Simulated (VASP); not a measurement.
**Geometry relaxation, with input and output: Zn2SnN2 (part 1 of 6)**

System: Zn2SnN2 (P4/mmm, 5 atoms in the cell).
Method: Kohn-Sham DFT of a periodic cell, PBE, VASP PAW PBE potentials, recommended, no spin polarisation (VASP 6.6.1).

The structure was built on a prototype by a generator; it need not be a known phase. The run did not end well.

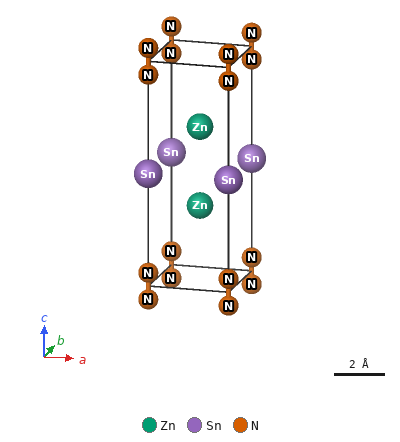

Figure 1. The starting structure (ball-and-stick view of the cell of the calculation, seen slightly off an axis). An atom can appear more than once, as a periodic image.

### INCAR
```
PREC = Accurate
ENCUT = 520
EDIFF = 1E-6
ISMEAR = 0
SIGMA = 0.1
LREAL = F
LASPH = T
NELM = 120
ALGO = Normal
ISIF = 3
LWAVE = F
LCHARG = F
GGA = PE
IBRION = 2
NSW = 90
EDIFFG = -0.01
KPAR = 4
```

### KPOINTS
```
Automatic mesh
0
Gamma
  10 10 4
```

### POSCAR
```
Zn2SnN2
1.0
    3.3730000000      0.0000000000      0.0000000000
    0.0000000000      3.3730000000      0.0000000000
    0.0000000000      0.0000000000      9.4170000000
Zn Sn N
2 1 2
Direct
    0.5000000000      0.5000000000      0.6754805100
    0.5000000000      0.5000000000      0.3245194900
    0.0000000000      0.0000000000      0.5000000000
    0.0000000000      0.0000000000      0.0595731100
    0.0000000000      0.0000000000      0.9404268900
```

Machine: 4 threads of Intel Xeon (Emerald Rapids), 450 GiB of memory available, shared host.

Run as:
```bash
cat potpaw_PBE.64/Zn/POTCAR potpaw_PBE.64/Sn_d/POTCAR potpaw_PBE.64/N/POTCAR > POTCAR
mpirun -np 4 vasp_std > vasp.out
```

### OSZICAR
```
N       E                     dE             d eps       ncg     rms          rms(c)
DAV:   1     0.382869819873E+03    0.38287E+03   -0.23268E+04  3528   0.223E+03
DAV:   2     0.305365047901E+02   -0.35233E+03   -0.34102E+03  3712   0.490E+02
DAV:   3    -0.197930463153E+02   -0.50330E+02   -0.49313E+02  4120   0.173E+02
DAV:   4    -0.221093111911E+02   -0.23163E+01   -0.22308E+01  4144   0.356E+01
DAV:   5    -0.221803480988E+02   -0.71037E-01   -0.69807E-01  3932   0.598E+00    0.849E+00
DAV:   6    -0.210815580710E+02    0.10988E+01   -0.33659E+00  4820   0.182E+01    0.507E+00
DAV:   7    -0.209580752289E+02    0.12348E+00   -0.60218E-01  3848   0.595E+00    0.229E+00
DAV:   8    -0.209323421042E+02    0.25733E-01   -0.46174E-02  4164   0.176E+00    0.481E-01
DAV:   9    -0.209311928998E+02    0.11492E-02   -0.79846E-03  4224   0.664E-01    0.118E-01
DAV:  10    -0.209313813853E+02   -0.18849E-03   -0.11159E-03  4004   0.215E-01    0.583E-02
DAV:  11    -0.209314737908E+02   -0.92406E-04   -0.18626E-04  3828   0.992E-02    0.101E-02
DAV:  12    -0.209314873752E+02   -0.13584E-04   -0.30186E-05  4072   0.417E-02    0.658E-03
DAV:  13    -0.209314905764E+02   -0.32012E-05   -0.69337E-06  3636   0.228E-02    0.225E-03
DAV:  14    -0.209314907268E+02   -0.15039E-06   -0.16969E-06  2852   0.163E-02
   1 F= -.20931491E+02 E0= -.20929176E+02  d E =-.209315E+02
       N       E                     dE             d eps       ncg     rms          rms(c)
DAV:   1    -0.221132719993E+02   -0.11818E+01   -0.23335E+01  3732   0.696E+01    0.713E+00
DAV:   2    -0.211592579095E+02    0.95401E+00   -0.36029E+00  3792   0.273E+01    0.265E+00
DAV:   3    -0.210285791402E+02    0.13068E+00   -0.23657E-01  3916   0.443E+00    0.127E+00
DAV:   4    -0.209928559843E+02    0.35723E-01   -0.39990E-02  5264   0.207E+00    0.283E-01
DAV:   5    -0.209903104469E+02    0.25455E-02   -0.46331E-03  4952   0.938E-01    0.487E-02
DAV:   6    -0.209903790895E+02   -0.68643E-04   -0.14549E-03  3976   0.319E-01    0.369E-02
DAV:   7    -0.209903815529E+02   -0.24634E-05   -0.86252E-05  4116   0.854E-02    0.125E-02
DAV:   8    -0.209903824179E+02   -0.86500E-06   -0.16890E-05  4608   0.473E-02    0.433E-03
DAV:   9    -0.209903835851E+02   -0.11672E-05   -0.47788E-06  3700   0.190E-02    0.141E-03
DAV:  10    -0.209903836449E+02   -0.59797E-07   -0.61680E-07  2048   0.846E-03
   2 F= -.20990384E+02 E0= -.20987162E+02  d E =-.588929E-01
       N       E                     dE             d eps       ncg     rms          rms(c)
DAV:   1    -0.223702268706E+02   -0.13798E+01   -0.28773E+01  3720   0.760E+01    0.786E+00
DAV:   2    -0.212105262472E+02    0.11597E+01   -0.43342E+00  3780   0.290E+01    0.292E+00
DAV:   3    -0.210504322666E+02    0.16009E+00   -0.28459E-01  3896   0.477E+00    0.140E+00
DAV:   4    -0.210070507017E+02    0.43382E-01   -0.48034E-02  5324   0.222E+00    0.313E-01
DAV:   5    -0.210040424463E+02    0.30083E-02   -0.59923E-03  4876   0.967E-01    0.554E-02
DAV:   6    -0.210040946815E+02   -0.52235E-04   -0.15737E-03  3984   0.323E-01    0.395E-02
DAV:   7    -0.210040952674E+02   -0.58594E-06   -0.91504E-05  4144   0.913E-02    0.149E-02
DAV:   8    -0.210040980034E+02   -0.27360E-05   -0.23465E-05  4124   0.487E-02    0.461E-03
DAV:   9    -0.210040990121E+02   -0.10086E-05   -0.35152E-06  3504   0.200E-02    0.241E-03
DAV:  10    -0.210040989993E+02    0.12709E-07   -0.14012E-06  2272   0.134E-02
   3 F= -.21004099E+02 E0= -.20999470E+02  d E =-.726083E-01
       N       E                     dE             d eps       ncg     rms          rms(c)
DAV:   1    -0.210685576771E+02   -0.64459E-01   -0.12351E+00  3772   0.144E+01    0.169E+00
DAV:   2    -0.210139417134E+02    0.54616E-01   -0.24542E-01  3800   0.763E+00    0.595E-01
DAV:   3    -0.210071833594E+02    0.67584E-02   -0.13241E-02  4424   0.132E+00    0.280E-01
DAV:   4    -0.210054107688E+02    0.17726E-02   -0.26103E-03  5156   0.495E-01    0.711E-02
DAV:   5    -0.210052571844E+02    0.15358E-03   -0.35335E-04  5436   0.244E-01    0.116E-02
DAV:   6    -0.210052616427E+02   -0.44584E-05   -0.89124E-05  3840   0.826E-02    0.901E-03
DAV:   7    -0.210052611101E+02    0.53268E-06   -0.81012E-06  4132   0.291E-02
   4 F= -.21005261E+02 E0= -.21000856E+02  d E =-.737704E-01
       N       E                     dE             d eps       ncg     rms          rms(c)
DAV:   1    -0.208936342354E+02    0.11163E+00   -0.17328E+01  3528   0.320E+01    0.294E+00
DAV:   2    -0.207552961550E+02    0.13834E+00   -0.91235E-01  3924   0.110E+01    0.129E+00
DAV:   3    -0.207245963468E+02    0.30700E-01   -0.79661E-02  4312   0.224E+00    0.598E-01
DAV:   4    -0.207196525229E+02    0.49438E-02   -0.11136E-02  4032   0.898E-01    0.217E-01
DAV:   5    -0.207187219227E+02    0.93060E-03   -0.22690E-03  5012   0.453E-01    0.325E-02
DAV:   6    -0.207187192135E+02    0.27092E-05   -0.49656E-04  3948   0.138E-01    0.204E-02
DAV:   7    -0.207187182814E+02    0.93213E-06   -0.46388E-05  4052   0.465E-02    0.789E-03
DAV:   8    -0.207187187342E+02   -0.45275E-06   -0.21388E-05  4072   0.313E-02    0.367E-03
DAV:   9    -0.207187191698E+02   -0.43563E-06   -0.24348E-06  3124   0.119E-02
   5 F= -.20718719E+02 E0= -.20714709E+02  d E =0.286542E+00
       N       E                     dE             d eps       ncg     rms          rms(c)
DAV:   1    -0.211615378070E+02   -0.44282E+00   -0.14912E+01  3536   0.293E+01    0.284E+00
DAV:   2    -0.210351487923E+02    0.12639E+00   -0.91529E-01  4120   0.112E+01    0.126E+00
DAV:   3    -0.210132154934E+02    0.21933E-01   -0.55229E-02  4176   0.224E+00    0.752E-01
DAV:   4    -0.210070862491E+02    0.61292E-02   -0.11843E-02  4308   0.101E+00    0.237E-01
DAV:   5    -0.210065883343E+02    0.49791E-03   -0.18525E-03  4888   0.380E-01    0.384E-02
DAV:   6    -0.210065910516E+02   -0.27174E-05   -0.30663E-04  4024   0.112E-01    0.203E-02
DAV:   7    -0.210065951926E+02   -0.41410E-05   -0.34753E-05  3828   0.494E-02    0.553E-03
DAV:   8    -0.210065961743E+02   -0.98166E-06   -0.58971E-06  3960   0.231E-02
   6 F= -.21006596E+02 E0= -.21002175E+02  d E =-.133506E-02
       N       E                     dE             d eps       ncg     rms          rms(c)
DAV:   1    -0.210066353326E+02   -0.40140E-04   -0.13292E-03  3528   0.276E-01    0.265E-02
DAV:   2    -0.210066228944E+02    0.12438E-04   -0.75877E-05  3916   0.104E-01    0.114E-02
DAV:   3    -0.210066209344E+02    0.19600E-05   -0.56726E-06  4360   0.215E-02    0.601E-03
DAV:   4    -0.210066207634E+02    0.17100E-06   -0.78971E-07  1836   0.899E-03
   7 F= -.21006621E+02 E0= -.21002201E+02  d E =-.135965E-02
       N       E                     dE             d eps       ncg     rms          rms(c)
DAV:   1    -0.210414588843E+02   -0.34838E-01   -0.14003E+00  3536   0.980E+00    0.109E+00
DAV:   2    -0.210210350810E+02    0.20424E-01   -0.68193E-02  3864   0.381E+00    0.568E-01
DAV:   3    -0.210150388974E+02    0.59962E-02   -0.81613E-03  4360   0.936E-01    0.238E-01
DAV:   4    -0.210139127945E+02    0.11261E-02   -0.17936E-03  4172   0.397E-01    0.468E-02
DAV:   5    -0.210139174507E+02   -0.46563E-05   -0.42395E-04  3908   0.167E-01    0.211E-02
DAV:   6    -0.210139192935E+02   -0.18428E-05   -0.20519E-05  4416   0.492E-02    0.773E-03
DAV:   7    -0.210139198333E+02   -0.53973E-06   -0.56077E-06  3476   0.248E-02
   8 F= -.21013920E+02 E0= -.21009341E+02  d E =-.729907E-02
       N       E                     dE             d eps       ncg     rms          rms(c)
DAV:   1    -0.212734944265E+02   -0.25958E+00   -0.12599E+01  3536   0.298E+01    0.324E+00
DAV:   2    -0.210986899499E+02    0.17480E+00   -0.59637E-01  3856   0.111E+01    0.168E+00
DAV:   3    -0.210446026228E+02    0.54087E-01   -0.75008E-02  4424   0.263E+00    0.710E-01
DAV:   4    -0.210343802127E+02    0.10222E-01   -0.14201E-02  4088   0.116E+00    0.163E-01
DAV:   5    -0.210342418768E+02    0.13834E-03   -0.37090E-03  4068   0.500E-01    0.593E-02
DAV:   6    -0.210342657430E+02   -0.23866E-04   -0.23109E-04  4260   0.138E-01    0.251E-02
DAV:   7    -0.210342704755E+02   -0.47325E-05   -0.34785E-05  4184   0.553E-02    0.433E-03
DAV:   8    -0.210342709946E+02   -0.51914E-06   -0.47280E-06  3668   0.241E-02
   9 F= -.21034271E+02 E0= -.21030174E+02  d E =-.276502E-01
       N       E                     dE             d eps       ncg     rms          rms(c)
DAV:   1    -0.219351832180E+02   -0.90091E+00   -0.49826E+01  3536   0.598E+01    0.631E+00
DAV:   2    -0.213120991407E+02    0.62308E+00   -0.23231E+00  3804   0.204E+01    0.326E+00
DAV:   3    -0.211007578375E+02    0.21134E+00   -0.27432E-01  4496   0.474E+00    0.141E+00
DAV:   4    -0.210580044778E+02    0.42753E-01   -0.51669E-02  4180   0.227E+00    0.333E-01
DAV:   5    -0.210569347002E+02    0.10698E-02   -0.13963E-02  4112   0.102E+00    0.108E-01
DAV:   6    -0.210569968228E+02   -0.62123E-04   -0.12024E-03  4132   0.310E-01    0.541E-02
DAV:   7    -0.210570022207E+02   -0.53978E-05   -0.17508E-04  4848   0.159E-01    0.101E-02
DAV:   8    -0.210570042661E+02   -0.20455E-05   -0.36936E-05  3824   0.625E-02    0.534E-03
DAV:   9    -0.210570046585E+02   -0.39234E-06   -0.62790E-06  4032   0.219E-02
  10 F= -.21057005E+02 E0= -.21053408E+02  d E =-.503839E-01
       N       E                     dE             d eps       ncg     rms          rms(c)
DAV:   1    -0.210598432999E+02   -0.28390E-02   -0.46765E-02  3564   0.182E+00    0.218E-01
DAV:   2    -0.210590021351E+02    0.84116E-03   -0.25608E-03  3940   0.684E-01    0.115E-01
DAV:   3    -0.210587636806E+02    0.23845E-03   -0.26704E-04  4380   0.174E-01    0.489E-02
DAV:   4    -0.210587144722E+02    0.49208E-04   -0.76373E-05  4276   0.820E-02    0.772E-03
DAV:   5    -0.210587151165E+02   -0.64428E-06   -0.18902E-05  3740   0.366E-02    0.440E-03
DAV:   6    -0.210587152023E+02   -0.85788E-07   -0.72726E-07  1932   0.102E-02
  11 F= -.21058715E+02 E0= -.21055095E+02  d E =-.171054E-02
       N       E                     dE             d eps       ncg     rms          rms(c)
DAV:   1    -0.210671893672E+02   -0.84743E-02   -0.23829E-01  3564   0.412E+00    0.493E-01
DAV:   2    -0.210629052731E+02    0.42841E-02   -0.13042E-02  3944   0.152E+00    0.259E-01
DAV:   3    -0.210616973336E+02    0.12079E-02   -0.13097E-03  4344   0.386E-01    0.110E-01
DAV:   4    -0.210614521393E+02    0.24519E-03   -0.38797E-04  4264   0.186E-01    0.172E-02
DAV:   5    -0.210614565970E+02   -0.44577E-05   -0.95720E-05  3808   0.825E-02    0.995E-03
DAV:   6    -0.210614570464E+02   -0.44939E-06   -0.41234E-06  3776   0.233E-02
  12 F= -.21061457E+02 E0= -.21057780E+02  d E =-.445239E-02
       N       E                     dE             d eps       ncg     rms          rms(c)
DAV:   1    -0.210850525339E+02   -0.23596E-01   -0.95069E-01  3564   0.825E+00    0.981E-01
DAV:   2    -0.210680840249E+02    0.16969E-01   -0.51261E-02  3932   0.313E+00    0.515E-01
DAV:   3    -0.210633244263E+02    0.47596E-02   -0.55126E-03  4300   0.771E-01    0.220E-01
DAV:   4    -0.210623531335E+02    0.97129E-03   -0.15020E-03  4300   0.371E-01    0.346E-02
DAV:   5    -0.210623709449E+02   -0.17811E-04   -0.37459E-04  3824   0.161E-01    0.199E-02
DAV:   6    -0.210623727298E+02   -0.17849E-05   -0.16662E-05  4244   0.460E-02    0.862E-03
DAV:   7    -0.210623733046E+02   -0.57481E-06   -0.47883E-06  3396   0.264E-02
  13 F= -.21062373E+02 E0= -.21058573E+02  d E =-.536865E-02
       N       E                     dE             d eps       ncg     rms          rms(c)
DAV:   1    -0.210653715970E+02   -0.29989E-02   -0.10973E-01  3572   0.276E+00    0.333E-01
DAV:   2    -0.210633870049E+02    0.19846E-02   -0.59240E-03  3924   0.103E+00    0.176E-01
DAV:   3    -0.210628390533E+02    0.54795E-03   -0.61040E-04  4356   0.264E-01    0.749E-02
DAV:   4    -0.210627320181E+02    0.10704E-03   -0.17856E-04  4356   0.127E-01    0.111E-02
DAV:   5    -0.210627352368E+02   -0.32187E-05   -0.45171E-05  3864   0.569E-02    0.676E-03
DAV:   6    -0.210627353829E+02   -0.14613E-06   -0.14953E-06  2340   0.139E-02
  14 F= -.21062735E+02 E0= -.21058977E+02  d E =-.573072E-02
       N       E                     dE             d eps       ncg     rms          rms(c)
DAV:   1    -0.210629734213E+02   -0.23818E-03   -0.68071E-03  3528   0.595E-01    0.663E-02
DAV:   2    -0.210628986323E+02    0.74789E-04   -0.18186E-04  4012   0.161E-01    0.389E-02
DAV:   3    -0.210628682052E+02    0.30427E-04   -0.26429E-05  4272   0.580E-02    0.123E-02
DAV:   4    -0.210628652650E+02    0.29402E-05   -0.11688E-05  3996   0.272E-02    0.218E-03
DAV:   5    -0.210628653785E+02   -0.11358E-06   -0.17200E-06  2516   0.132E-02
  15 F= -.21062865E+02 E0= -.21059101E+02  d E =-.129996E-03
       N       E                     dE             d eps       ncg     rms          rms(c)
DAV:   1    -0.210642006900E+02   -0.13354E-02   -0.61247E-02  3528   0.179E+00    0.199E-01
DAV:   2    -0.210635194299E+02    0.68126E-03   -0.16163E-03  3872   0.478E-01    0.117E-01
DAV:   3    -0.210632480414E+02    0.27139E-03   -0.24549E-04  4336   0.174E-01    0.369E-02
DAV:   4    -0.210632243304E+02    0.23711E-04   -0.10460E-04  4028   0.832E-02    0.658E-03
DAV:   5    -0.210632253496E+02   -0.10192E-05   -0.15921E-05  3692   0.396E-02    0.479E-03
DAV:   6    -0.210632255037E+02   -0.15409E-06   -0.60501E-07  1916   0.719E-03
  16 F= -.21063226E+02 E0= -.21059444E+02  d E =-.490121E-03
       N       E                     dE             d eps       ncg     rms          rms(c)
DAV:   1    -0.210677077813E+02   -0.44824E-02   -0.24503E-01  3528   0.358E+00    0.398E-01
DAV:   2    -0.210649838839E+02    0.27239E-02   -0.64525E-03  3860   0.933E-01    0.233E-01
DAV:   3    -0.210638994904E+02    0.10844E-02   -0.99358E-04  4312   0.342E-01    0.734E-02
DAV:   4    -0.210638074551E+02    0.92035E-04   -0.41326E-04  4028   0.168E-01    0.131E-02
DAV:   5    -0.210638113640E+02   -0.39089E-05   -0.62751E-05  3776   0.781E-02    0.955E-03
DAV:   6    -0.210638118877E+02   -0.52366E-06   -0.28422E-06  3316   0.146E-02
  17 F= -.21063812E+02 E0= -.21059998E+02  d E =-.107650E-02
       N       E                     dE             d eps       ncg     rms          rms(c)
DAV:   1    -0.210799595189E+02   -0.16148E-01   -0.97967E-01  3528   0.715E+00    0.794E-01
DAV:   2    -0.210691538868E+02    0.10806E-01   -0.25593E-02  3780   0.183E+00    0.464E-01
DAV:   3    -0.210648412343E+02    0.43127E-02   -0.40338E-03  4308   0.660E-01    0.145E-01
DAV:   4    -0.210644775853E+02    0.36365E-03   -0.15523E-03  4000   0.339E-01    0.257E-02
DAV:   5    -0.210644930311E+02   -0.15446E-04   -0.24189E-04  3832   0.151E-01    0.189E-02
DAV:   6    -0.210644949405E+02   -0.19094E-05   -0.11617E-05  4228   0.290E-02    0.943E-03
DAV:   7    -0.210644952334E+02   -0.29284E-06   -0.23886E-06  2788   0.144E-02
  18 F= -.21064495E+02 E0= -.21060638E+02  d E =-.175985E-02
       N       E                     dE             d eps       ncg     rms          rms(c)
DAV:   1    -0.210656616644E+02   -0.11667E-02   -0.10540E-01  3528   0.252E+00    0.215E-01
DAV:   2    -0.210650277009E+02    0.63396E-03   -0.39973E-03  3956   0.837E-01    0.112E-01
DAV:   3    -0.210648245921E+02    0.20311E-03   -0.25618E-04  4156   0.188E-01    0.533E-02
DAV:   4    -0.210647740198E+02    0.50572E-04   -0.83988E-05  4580   0.937E-02    0.826E-03
DAV:   5    -0.210647756562E+02   -0.16364E-05   -0.25588E-05  3812   0.526E-02    0.404E-03
DAV:   6    -0.210647756998E+02   -0.43552E-07   -0.11596E-06  2364   0.123E-02
  19 F= -.21064776E+02 E0= -.21060949E+02  d E =-.280466E-03
       N       E                     dE             d eps       ncg     rms          rms(c)
DAV:   1    -0.210650394975E+02   -0.26384E-03   -0.14225E-02  3536   0.932E-01    0.791E-02
DAV:   2    -0.210649538572E+02    0.85640E-04   -0.53938E-04  3944   0.310E-01    0.414E-02
DAV:   3    -0.210649256512E+02    0.28206E-04   -0.34384E-05  4124   0.687E-02    0.197E-02
DAV:   4    -0.210649178968E+02    0.77544E-05   -0.11487E-05  4608   0.344E-02    0.303E-03
DAV:   5    -0.210649179444E+02   -0.47656E-07   -0.34435E-06  3216   0.197E-02
  20 F= -.21064918E+02 E0= -.21061079E+02  d E =-.422711E-03
       N       E                     dE             d eps       ncg     rms          rms(c)
DAV:   1    -0.210656816161E+02   -0.76372E-03   -0.13538E-02  3672   0.132E+00    0.154E-01
DAV:   2    -0.210652387314E+02    0.44288E-03   -0.19844E-03  3748   0.632E-01    0.605E-02
DAV:   3    -0.210651723992E+02    0.66332E-04   -0.11596E-04  4388   0.117E-01    0.289E-02
DAV:   4    -0.210651556970E+02    0.16702E-04   -0.24311E-05  5208   0.503E-02    0.697E-03
DAV:   5    -0.210651554768E+02    0.22018E-06   -0.50126E-06  3704   0.242E-02
  21 F= -.21065155E+02 E0= -.21061322E+02  d E =-.237532E-03
       N       E                     dE             d eps       ncg     rms          rms(c)
DAV:   1    -0.210704971783E+02   -0.53415E-02   -0.12247E-01  3672   0.398E+00    0.465E-01
DAV:   2    -0.210664995122E+02    0.39977E-02   -0.18093E-02  3748   0.191E+00    0.182E-01
DAV:   3    -0.210658936857E+02    0.60583E-03   -0.10590E-03  4396   0.356E-01    0.868E-02
DAV:   4    -0.210657314774E+02    0.16221E-03   -0.22261E-04  5256   0.153E-01    0.211E-02
DAV:   5    -0.210657239914E+02    0.74860E-05   -0.46719E-05  4636   0.733E-02    0.372E-03
DAV:   6    -0.210657241120E+02   -0.12061E-06   -0.65207E-06  3720   0.246E-02
  22 F= -.21065724E+02 E0= -.21061913E+02  d E =-.806168E-03
       N       E                     dE             d eps       ncg     rms          rms(c)
DAV:   1    -0.210853735692E+02   -0.19650E-01   -0.48896E-01  3668   0.794E+00    0.932E-01
DAV:   2    -0.210693401394E+02    0.16033E-01   -0.73421E-02  3764   0.387E+00    0.364E-01
DAV:   3    -0.210669044718E+02    0.24357E-02   -0.43330E-03  4368   0.732E-01    0.174E-01
DAV:   4    -0.210662403435E+02    0.66413E-03   -0.91739E-04  5180   0.310E-01    0.427E-02
DAV:   5    -0.210662041686E+02    0.36175E-04   -0.19072E-04  4660   0.149E-01    0.758E-03
DAV:   6    -0.210662049009E+02   -0.73234E-06   -0.27558E-05  3880   0.516E-02    0.550E-03
DAV:   7    -0.210662042174E+02    0.68350E-06   -0.25328E-06  2952   0.197E-02
  23 F= -.21066204E+02 E0= -.21062450E+02  d E =-.128627E-02
       N       E                     dE             d eps       ncg     rms          rms(c)
DAV:   1    -0.210658499398E+02    0.35496E-03   -0.27548E-02  3528   0.869E-01    0.883E-02
DAV:   2    -0.210657549445E+02    0.94995E-04   -0.86394E-04  3896   0.212E-01    0.558E-02
DAV:   3    -0.210657157756E+02    0.39169E-04   -0.10188E-04  3892   0.630E-02    0.288E-02
```

Run time: the PBE cell relaxation behind this (5 atoms in its input) lasted 34 min of wall time on 4 MPI ranks of Intel Xeon Platinum 8559C (Emerald Rapids). The machine was shared with other jobs, which can slow a run.
